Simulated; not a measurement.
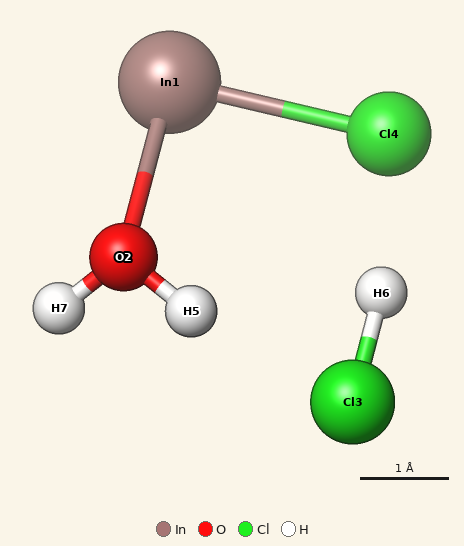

The input geometry (ball-and-stick view, seen at a tilt; atoms are numbered from 1 in the order of the input). Sticks mark near contacts. Bond lengths as drawn: Cl–H 1.37 Å, Cl–In 2.59 Å, H–O 0.98 to 1.00 Å and In–O 2.48 Å.

## InH$_{3}$Cl$_{2}$O: nudged elastic band

System: InH$_{3}$Cl$_{2}$O.
Method: RKS PBE/def2-SVP.

It belongs to a series of runs on one base structure; here: band between the two ends. Figures and captions count atoms from 1; the log counts them from 0 in places.

The input:
```yaml
crystal:
  periodic: [false, false, false]
  atoms:
    - { symbol: In, position_ang: [0.93509, -1.773822, 1.181151] }
    - { symbol: O, position_ang: [1.175881, -0.160202, -0.689024] }
    - { symbol: Cl, position_ang: [-1.448818, 1.470849, -0.676553] }
    - { symbol: Cl, position_ang: [-1.014034, -0.311895, 2.045972] }
    - { symbol: H, position_ang: [0.416185, 0.479956, -0.786025] }
    - { symbol: H, position_ang: [-1.397983, 0.790365, 0.516593] }
    - { symbol: H, position_ang: [1.333681, -0.495153, -1.592012] }
basis:
  gaussian: { orbitals: def2-SVP }
hamiltonian:
  xc: pbe
neb:
  order_check: false
  images: 7
  f_tol: 0.05
  max_iterations: 60
  final_atoms:
    - { symbol: In, position_ang: [-0.19568567, -1.72617557, 0.33504131] }
    - { symbol: O, position_ang: [1.40651349, 0.0072765, -0.6444452] }
    - { symbol: Cl, position_ang: [-1.58533534, 0.36706012, -0.75767229] }
    - { symbol: Cl, position_ang: [-0.75643025, 0.40385422, 2.3614074] }
    - { symbol: H, position_ang: [0.58867877, 0.52257447, -0.88471991] }
    - { symbol: H, position_ang: [-1.25584264, 0.66352557, 1.09593593] }
    - { symbol: H, position_ang: [1.79810363, -0.23801729, -1.50544525] }
  initial_path:
    images:
      - { positions_ang: [[0.93509, -1.773822, 1.181151], [1.175881, -0.160202, -0.689024], [-1.448818, 1.470849, -0.676553], [-1.014034, -0.311895, 2.045972], [0.416185, 0.479956, -0.786025], [-1.397983, 0.790365, 0.516593], [1.333681, -0.495153, -1.592012]] }
      - { positions_ang: [[0.61758525, -1.77440215, 0.97386068], [1.18128206, -0.13026738, -0.61693783], [-1.49808025, 1.16752768, -0.7615956], [-0.86516739, -0.11930474, 2.03603372], [0.3190112, 0.47057458, -0.66234849], [-1.12053973, 0.71562376, 0.54960601], [1.36591085, -0.32965374, -1.51851649]] }
      - { positions_ang: [[0.3000805, -1.77498231, 0.76657036], [1.18668312, -0.10033276, -0.54485166], [-1.5473425, 0.86420635, -0.84663821], [-0.71630078, 0.07328552, 2.02609545], [0.2218374, 0.46119316, -0.53867198], [-0.84309646, 0.64088252, 0.58261902], [1.3981407, -0.16415449, -1.44502098]] }
      - { positions_ang: [[-0.01742425, -1.77556246, 0.55928004], [1.19208419, -0.07039815, -0.4727655], [-1.59660475, 0.56088503, -0.93168081], [-0.56743416, 0.26587578, 2.01615717], [0.12466361, 0.45181174, -0.41499547], [-0.5656532, 0.56614129, 0.61563203], [1.43037056, 0.00134477, -1.37152546]] }
      - { positions_ang: [[-0.33492899, -1.77614261, 0.35198972], [1.19748525, -0.04046353, -0.40067933], [-1.64586699, 0.25756371, -1.01672341], [-0.41856755, 0.45846604, 2.00621889], [0.02748981, 0.44243032, -0.29131896], [-0.28820993, 0.49140005, 0.64864504], [1.46260041, 0.16684402, -1.29802995]] }
      - { positions_ang: [[-0.30011816, -1.76365085, 0.34775262], [1.24974231, -0.02852852, -0.4616208], [-1.63073408, 0.28493781, -0.95196063], [-0.50303323, 0.44481309, 2.09501602], [0.16778705, 0.46246636, -0.4396692], [-0.53011811, 0.53443143, 0.76046777], [1.54647621, 0.06562869, -1.34988378]] }
      - { positions_ang: [[-0.26530733, -1.75115909, 0.34351552], [1.30199937, -0.01659351, -0.52256226], [-1.61560116, 0.31231191, -0.88719785], [-0.5874989, 0.43116013, 2.18381315], [0.30808429, 0.4825024, -0.58801943], [-0.77202629, 0.57746281, 0.87229049], [1.63035202, -0.03558664, -1.4017376]] }
      - { positions_ang: [[-0.2304965, -1.73866733, 0.33927841], [1.35425643, -0.00465851, -0.58350373], [-1.60046825, 0.33968601, -0.82243507], [-0.67196457, 0.41750718, 2.27261027], [0.44838153, 0.50253843, -0.73636967], [-1.01393446, 0.62049419, 0.98411321], [1.71422782, -0.13680197, -1.45359142]] }
      - { positions_ang: [[-0.19568567, -1.72617557, 0.33504131], [1.40651349, 0.0072765, -0.6444452], [-1.58533534, 0.36706012, -0.75767229], [-0.75643025, 0.40385422, 2.3614074], [0.58867877, 0.52257447, -0.88471991], [-1.25584264, 0.66352557, 1.09593593], [1.79810363, -0.23801729, -1.50544525]] }
```

Launched with:
```bash
dft run input.yaml --threads 2 --pin off --max-ram 3072MiB --backend cpu --events-out ev --progress --plain --runs-dir out
```

Log:
```
Engine: dft, x86_64-unknown-linux-gnu
Functional definition: PBE
  parameter kappa = 0.804
  parameter beta = 0.06672455060314922
  exchange = pbe_x(kappa = kappa, mu = beta*pi^2/3)
  correlation = pbe_c(beta = beta)
1023 factors; their error is unknown
mean field evaluation 1: about -32291.1378 eV, gradient 5.2e1 eV
mean field evaluation 2: about -32239.4064 eV, gradient 1.5e2 eV
mean field evaluation 4: about -32295.6917 eV, gradient 1.2e1 eV
mean field evaluation 8: about -32296.1215 eV, gradient 1.9e-1 eV
mean field evaluation 16: about -32296.0870 eV, gradient 5.0e-5 eV
mean field -32296.08699632 eV, -1186.8593060406 hartree, gradient 5.0e-5 eV, S^2 0.000000; 0 other end points of the search recorded, 0 dependent functions left out
the calculation of the forces begins
reference -32296.08703409 eV, -1186.8593074287 hartree; 33, 33 occupied and 58, 58 virtual orbitals, 1023 factors
1023 factors; their error is unknown
mean field evaluation 32: about -32296.0994 eV, gradient 1.8e-4 eV
mean field -32296.09940689 eV, -1186.8597621207 hartree, gradient 5.1e-5 eV, S^2 0.000000; 0 other end points of the search recorded, 0 dependent functions left out
[... from here on the field's lines of each further geometry are left out, up to the last ...]
NEB iter   1: max|band force component| = 4.026e0 eV/Å  barrier→ = 2.3374 eV  barrier← = 2.3498 eV  Δτ_max = 0.1993 Å  (234 SCF iters)
NEB iter   2: max|band force component| = 2.470e0 eV/Å  barrier→ = 1.7168 eV  barrier← = 1.7292 eV  Δτ_max = 0.2000 Å  (223 SCF iters)
NEB iter   3: max|band force component| = 1.577e0 eV/Å  barrier→ = 1.1239 eV  barrier← = 1.1363 eV  Δτ_max = 0.1964 Å  (198 SCF iters)
NEB iter   4: max|band force component| = 1.671e0 eV/Å  barrier→ = 0.7704 eV  barrier← = 0.7829 eV  Δτ_max = 0.2000 Å  (189 SCF iters)
NEB iter   5: max|band force component| = 1.201e0 eV/Å  barrier→ = 0.5071 eV  barrier← = 0.5195 eV  Δτ_max = 0.1942 Å  (195 SCF iters)
NEB iter   6: max|band force component| = 1.975e0 eV/Å  barrier→ = 0.3428 eV  barrier← = 0.3552 eV  Δτ_max = 0.0996 Å  (198 SCF iters)
NEB iter   7: max|band force component| = 1.077e0 eV/Å  barrier→ = 0.2238 eV  barrier← = 0.2362 eV  Δτ_max = 0.1668 Å  (188 SCF iters)
NEB iter   8: max|band force component| = 1.475e0 eV/Å  barrier→ = 0.1489 eV  barrier← = 0.1613 eV  Δτ_max = 0.0865 Å  (194 SCF iters)
NEB iter   9: max|band force component| = 6.468e-1 eV/Å  barrier→ = 0.1337 eV  barrier← = 0.1461 eV  Δτ_max = 0.1711 Å  (191 SCF iters)
NEB iter  10: max|band force component| = 2.255e0 eV/Å  barrier→ = 0.3928 eV  barrier← = 0.4052 eV  Δτ_max = 0.0872 Å  (194 SCF iters)
NEB iter  11: max|band force component| = 1.088e0 eV/Å  barrier→ = 0.1581 eV  barrier← = 0.1705 eV  Δτ_max = 0.1723 Å  (187 SCF iters)
NEB iter  12: max|band force component| = 7.563e-1 eV/Å  barrier→ = 0.0700 eV  barrier← = 0.0824 eV  Δτ_max = 0.1714 Å  (187 SCF iters)
NEB iter  13: max|band force component| = 1.421e0 eV/Å  barrier→ = 0.1359 eV  barrier← = 0.1483 eV  Δτ_max = 0.0867 Å  (186 SCF iters)
NEB iter  14: max|band force component| = 1.556e-1 eV/Å  barrier→ = 0.0392 eV  barrier← = 0.0516 eV  CI = image 3  Δτ_max = 0.1436 Å  (187 SCF iters)
NEB iter  15: max|band force component| = 1.587e-1 eV/Å  barrier→ = 0.0332 eV  barrier← = 0.0457 eV  CI = image 6  Δτ_max = 0.0585 Å  (187 SCF iters)
NEB iter  16: max|band force component| = 1.426e-1 eV/Å  barrier→ = 0.0327 eV  barrier← = 0.0451 eV  CI = image 6  Δτ_max = 0.0175 Å  (184 SCF iters)
NEB iter  17: max|band force component| = 8.044e-2 eV/Å  barrier→ = 0.0323 eV  barrier← = 0.0447 eV  CI = image 6  Δτ_max = 0.0150 Å  (178 SCF iters)
the calculation of the forces begins
reference -32296.07385013 eV, -1186.8588229273 hartree; 33, 33 occupied and 58, 58 virtual orbitals, 1023 factors
1023 factors; their error is unknown
mean field evaluation 1120: about -32296.0895 eV, gradient 5.2e-2 eV
mean field -32296.05469916 eV, -1186.8581191421 hartree, gradient 2.3e-5 eV, S^2 0.000000; 1 other end points of the search recorded, 0 dependent functions left out
the calculation of the forces begins
reference -32296.05473656 eV, -1186.8581205164 hartree; 33, 33 occupied and 58, 58 virtual orbitals, 1023 factors
NEB iter  18: max|band force component| = 4.662e-2 eV/Å  barrier→ = 0.0323 eV  barrier← = 0.0447 eV  CI = image 6  Δτ_max = 0.0000 Å  (350 SCF iters)
```

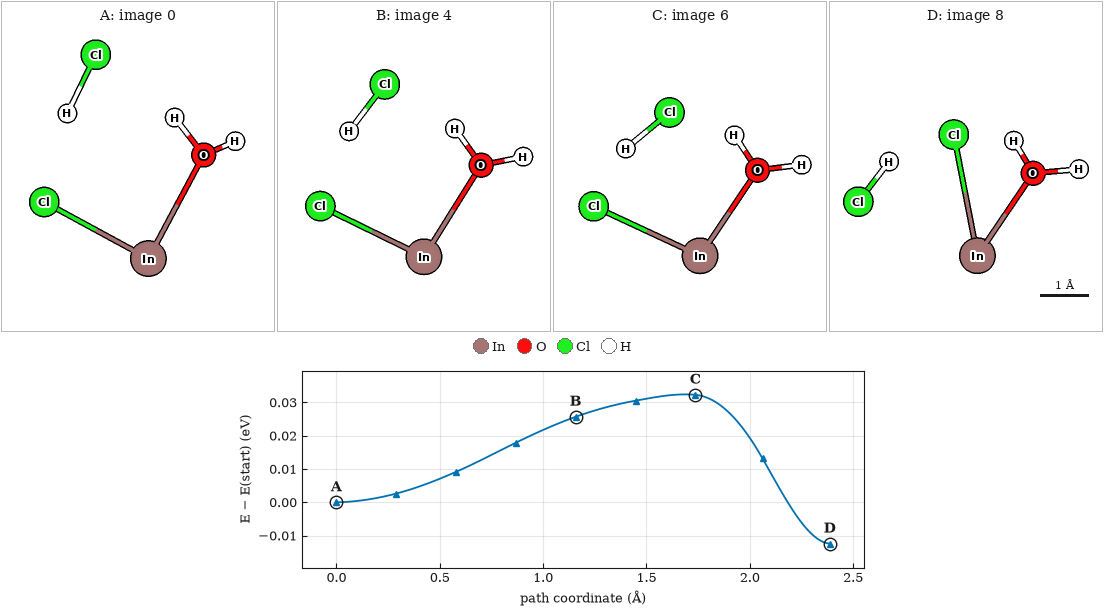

Images of the last band (counted from 0; ball-and-stick, seen at a tilt) above the energy along the path; the line is a cubic interpolation that uses the forces. The highest image is number 6, 0.032 eV above the start and 0.045 eV above the end (the climbing image); the end lies 0.012 eV below the start. The path is 2.39 Å long. The band converged in 18 iterations.

```
Total energy: -32296.05473656 eV, -1186.8581205164 hartree
Atom 0 at    -0.007049    -1.767267     0.587282 Å, force    -0.003626    -0.003159    -0.002185 eV/Å
Atom 1 at     1.365974    -0.007439    -0.644189 Å, force     0.010681    -0.001069     0.039176 eV/Å
Atom 2 at    -1.649592     0.651259    -0.652337 Å, force     0.007953    -0.004332    -0.001959 eV/Å
Atom 3 at    -0.612326     0.217681     2.272790 Å, force     0.002094     0.002185     0.004472 eV/Å
Atom 4 at     0.569432     0.563867    -0.799130 Å, force     0.005633    -0.004293    -0.026101 eV/Å
Atom 5 at    -1.286030     0.643042     0.776482 Å, force    -0.003104     0.000053     0.001223 eV/Å
Atom 6 at     1.619593    -0.301045    -1.540797 Å, force    -0.019631     0.010617    -0.014626 eV/Å
Dipole moment:     0.421130    -0.448336    -0.544977 e Å
this run last wrote the band of iteration 18 to [file]
```

The last band as extended XYZ (Å, eV, eV/Å):
```
7
Properties=species:S:1:pos:R:3:forces:R:3 image=0 energy=-32296.08700
In    0.9351   -1.7738    1.1812   -0.0005   0.0013   0.0005
O     1.1759   -0.1602   -0.6890    0.0140  -0.0089   0.0003
Cl   -1.4488    1.4708   -0.6766    0.0005  -0.0025   0.0076
Cl   -1.0140   -0.3119    2.0460    0.0016  -0.0049   0.0033
H     0.4162    0.4800   -0.7860   -0.0108   0.0062  -0.0054
H    -1.3980    0.7904    0.5166   -0.0031   0.0079  -0.0099
H     1.3337   -0.4952   -1.5920   -0.0018   0.0009   0.0035
7
Properties=species:S:1:pos:R:3:forces:R:3 image=1 energy=-32296.08436
In    0.8015   -1.8488    1.0901    0.0090   0.0027   0.0051
O     1.1953   -0.1370   -0.6673   -0.0032  -0.0010  -0.0023
Cl   -1.5109    1.3621   -0.7115    0.0026   0.0075   0.0010
Cl   -0.9120   -0.2056    2.1105   -0.0053  -0.0057  -0.0026
H     0.4239    0.4867   -0.7763   -0.0002  -0.0019   0.0001
H    -1.3939    0.7811    0.5283   -0.0006   0.0011  -0.0008
H     1.3960   -0.4384   -1.5737   -0.0024  -0.0027  -0.0006
7
Properties=species:S:1:pos:R:3:forces:R:3 image=2 energy=-32296.07784
In    0.6568   -1.8863    0.9939    0.0171   0.0013   0.0076
O     1.2224   -0.1061   -0.6571   -0.0082  -0.0023  -0.0075
Cl   -1.5692    1.2312   -0.7245    0.0039   0.0123   0.0020
Cl   -0.8016   -0.1042    2.1682   -0.0081  -0.0078  -0.0039
H     0.4401    0.5023   -0.7684   -0.0018  -0.0010   0.0039
H    -1.3808    0.7577    0.5541   -0.0022   0.0032  -0.0031
H     1.4323   -0.3944   -1.5661   -0.0007  -0.0057   0.0011
7
Properties=species:S:1:pos:R:3:forces:R:3 image=3 energy=-32296.06908
In    0.5077   -1.8930    0.8766    0.0158  -0.0063   0.0179
O     1.2452   -0.0714   -0.6706    0.0065  -0.0044   0.0457
Cl   -1.6238    1.0954   -0.6916    0.0068   0.0115   0.0016
Cl   -0.6774   -0.0261    2.2251   -0.0025  -0.0126  -0.0135
H     0.4523    0.5235   -0.7682    0.0008  -0.0019  -0.0303
H    -1.3538    0.7250    0.6114   -0.0070   0.0074   0.0005
H     1.4498   -0.3533   -1.5826   -0.0203   0.0064  -0.0219
7
Properties=species:S:1:pos:R:3:forces:R:3 image=4 energy=-32296.06130
In    0.2913   -1.8806    0.7734    0.0138  -0.0057   0.0071
O     1.2802   -0.0696   -0.6713    0.0078  -0.0077   0.0138
Cl   -1.6326    0.9901   -0.6656    0.0019   0.0128  -0.0038
Cl   -0.5948    0.0556    2.2600   -0.0042  -0.0042  -0.0015
H     0.4978    0.5355   -0.7734   -0.0075   0.0017  -0.0090
H    -1.3149    0.7267    0.6617   -0.0014   0.0006  -0.0013
H     1.4730   -0.3576   -1.5847   -0.0105   0.0024  -0.0053
7
Properties=species:S:1:pos:R:3:forces:R:3 image=5 energy=-32296.05646
In    0.1288   -1.8246    0.6890    0.0055  -0.0012   0.0042
O     1.3249   -0.0396   -0.6593    0.0035  -0.0002   0.0166
Cl   -1.6529    0.8223   -0.6580    0.0032   0.0059  -0.0004
Cl   -0.5725    0.1372    2.2752   -0.0004  -0.0034   0.0006
H     0.5376    0.5523   -0.7843    0.0020  -0.0055  -0.0096
H    -1.3022    0.6888    0.7033   -0.0023  -0.0001  -0.0047
H     1.5363   -0.3362   -1.5659   -0.0115   0.0044  -0.0068
7
Properties=species:S:1:pos:R:3:forces:R:3 image=6 energy=-32296.05470
In   -0.0070   -1.7673    0.5873   -0.0036  -0.0032  -0.0022
O     1.3660   -0.0074   -0.6442    0.0107  -0.0011   0.0392
Cl   -1.6496    0.6513   -0.6523    0.0080  -0.0043  -0.0020
Cl   -0.6123    0.2177    2.2728    0.0021   0.0022   0.0045
H     0.5694    0.5639   -0.7991    0.0056  -0.0043  -0.0261
H    -1.2860    0.6430    0.7765   -0.0031   0.0001   0.0012
H     1.6196   -0.3010   -1.5408   -0.0196   0.0106  -0.0146
7
Properties=species:S:1:pos:R:3:forces:R:3 image=7 energy=-32296.07381
In   -0.1091   -1.7309    0.4533   -0.0342   0.0057  -0.0367
O     1.4007    0.0130   -0.6337   -0.0115   0.0087  -0.0179
Cl   -1.6037    0.4865   -0.6912    0.0196  -0.0469  -0.0285
Cl   -0.6975    0.3219    2.2824   -0.0147   0.0329   0.0005
H     0.5840    0.5532   -0.8127    0.0056   0.0034  -0.0047
H    -1.2547    0.6254    0.9291    0.0188  -0.0050   0.0802
H     1.6803   -0.2690   -1.5270    0.0164   0.0012   0.0070
7
Properties=species:S:1:pos:R:3:forces:R:3 image=8 energy=-32296.09941
In   -0.1957   -1.7262    0.3350   -0.0031  -0.0125  -0.0100
O     1.4065    0.0073   -0.6444    0.0193   0.0041   0.0135
Cl   -1.5853    0.3671   -0.7577    0.0092  -0.0026   0.0224
Cl   -0.7564    0.4039    2.3614   -0.0103   0.0086  -0.0155
H     0.5887    0.5226   -0.8847    0.0119  -0.0112  -0.0237
H    -1.2558    0.6635    1.0959   -0.0022   0.0028   0.0091
H     1.7981   -0.2380   -1.5054   -0.0247   0.0109   0.0042
```

Key numbers:

```tsv
quantity	value
outcome	converged
highest image above the start	0.032 eV
highest image above the end	0.045 eV
hardware	2 threads of Intel Xeon (Granite Rapids), 176 GiB of memory available, shared host
wall time	100 s (CPU time 3.2 min)
peak memory	0.15 GiB
```

Remarks:

Whether the highest image is a saddle point, and of what order, was not checked.
